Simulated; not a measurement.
```xyz
8
charge 0, multiplicity 2
C    -0.1257    1.3710   -0.7371
C    -0.2029    0.0902   -0.5064
C    -0.8591   -0.8914   -1.4210
F     0.0158   -1.9241   -1.7126
H    -0.3896    2.0692   -1.5167
H     0.2152   -0.3287    0.4142
H    -1.1588   -0.4163   -2.3572
H    -1.7373   -1.3371   -0.9419
```

Geometry: moved along internal coordinates away from the minimum.

Work out the structure from the coordinates.

The molecule is C₃H₄F. SMILES: `[H]/[C]=C\CF`. It has no ring. Among its groups: C–F bond. It is an open-shell species. Coordination: 1 C bent; 1 C trigonal planar; 1 C tetrahedral.

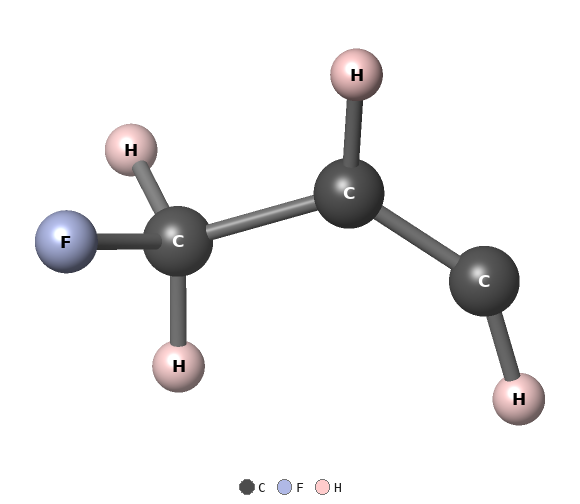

Source: calculation with the program.

The run behind this (8 atoms in its input) needed 36 s (wall time) on 4 threads (processor not recorded). The program was a development build.
